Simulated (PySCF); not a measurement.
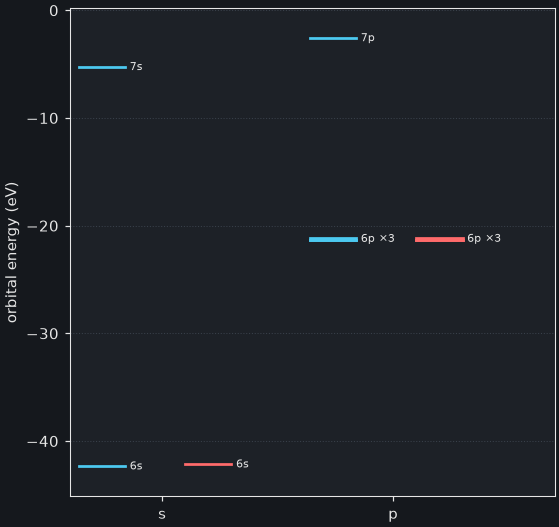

Orbital energies of the mean field, from the top down to −42.4 eV, by angular momentum, α spin at the left of each column and β at the right; ×n counts the orbitals under one label. The highest filled orbital is 7p α at −2.59 eV, the lowest empty one s β at −2.22 eV.

**Atomic calculation, with input and output: Ra**

System: Ra, configuration 1s2 2s2 2p6 3s2 3p6 3d10 4s2 4p6 4d10 4f14 5s2 5p6 5d10 6s2 6p6 7s1 7p1, multiplicity 3.
Method: unrestricted M06-2X, aug-cc-pVQZ-X2C, spin-free X2C-1e, Gaussian nucleus (PySCF).

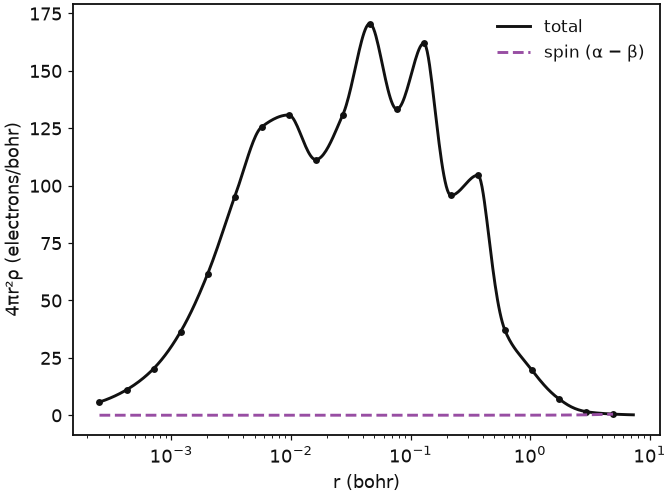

Spherically averaged radial density 4πr²ρ of the mean field and its spin part; markers are the stored points, which are sparse, and the line is a monotone interpolation between them. The largest stored value is 171 electrons/bohr at r = 0.046 bohr. Root-mean-square radii of the shells: 5p 0.874, 5d 1.07, 6s 1.77, 6p 2.20, 7s 4.93, 7p 6.60 bohr.

These pictures come from the run below.

### Input file
```python
from pyscf import gto, scf, dft, mp, cc
import basis_set_exchange as bse
mol = gto.M(atom="Ra 0 0 0", charge=0, spin=2, symmetry="D2h",
            basis=gto.basis.parse(bse.get_basis("aug-cc-pVQZ-X2C", elements=["Ra"], fmt="nwchem", header=False)),
            nucmod="G")
mf = dft.UKS(mol, xc="M062X").sfx2c1e()
mf.irrep_nelec = {'Ag': (13, 12), 'B1g': (3, 3), 'B2g': (3, 3), 'B3g': (3, 3), 'Au': (1, 1), 'B1u': (7, 7), 'B2u': (8, 7), 'B3u': (7, 7)}
mf.kernel()
```

The script is an equivalent of what the driver set up; the driver started from orbitals of its own, so the log can be shorter than this script's would be, and it computed the properties (radii, ⟨L²⟩, response) afterwards. It held the occupations shell by shell, which the script's counts by irreducible representation don't always enforce.

The run was one of a batch that the task file lists, launched with:
```bash
OMP_NUM_THREADS=1 python <driver script> TASK.json OUT
```

### Output (extracts)
```
damping factor = 0
level_shift factor = 0
DIIS = <class 'pyscf.scf.diis.CDIIS'>
diis_start_cycle = 1
diis_space = 10
diis_damp = 0
SCF conv_tol = 1e-09
SCF conv_tol_grad = None
number electrons alpha = 45  beta = 43
XC functionals = M062X
    Y. Zhao and D. G. Truhlar.,  Theor. Chem. Acc. 120, 215 (2008)
    Y. Zhao and D. G. Truhlar.,  Theor. Chem. Acc. 120, 215 (2008)
cycle= 1 E= -24981.1243492024  delta_E= -0.0111  |g|= 0.0178  |ddm|=  7.4
cycle= 2 E= -24981.1246116508  delta_E= -0.000262  |g|= 0.00403  |ddm|= 1.17
cycle= 3 E= -24981.1246354859  delta_E= -2.38e-05  |g|= 0.00123  |ddm|= 0.382
cycle= 4 E= -24981.1246394025  delta_E= -3.92e-06  |g|= 0.000273  |ddm|= 0.139
cycle= 5 E= -24981.1246397448  delta_E= -3.42e-07  |g|= 2.8e-05  |ddm|= 0.0434
cycle= 6 E= -24981.1246397482  delta_E= -3.42e-09  |g|= 6e-06  |ddm|= 0.00193
cycle= 7 E= -24981.1246397484  delta_E= -1.75e-10  |g|= 9.29e-07  |ddm|= 0.000699
converged SCF energy = -24981.1246397484  <S^2> = 2.0003265  2S+1 = 3.0002177
```

### Results in brief

| quantity | value |
| --- | --- |
| outcome | converged |
| total energy | −24981.1246 hartree |
| ⟨S²⟩ | 2.000 |
| ⟨L²⟩ | 2.02 |
| SCF iterations | 7 |
| hardware | 1 thread of Arm Neoverse N1, 15 GiB of memory available, shared host |
| wall time | 31 s |

### Notes

Radii and densities are those of the two-component orbitals, without the picture-change correction, so the innermost s shells come out slightly too small (about 1 % for 1s near Z = 40, more for heavier atoms). This is not the ground configuration of the species.
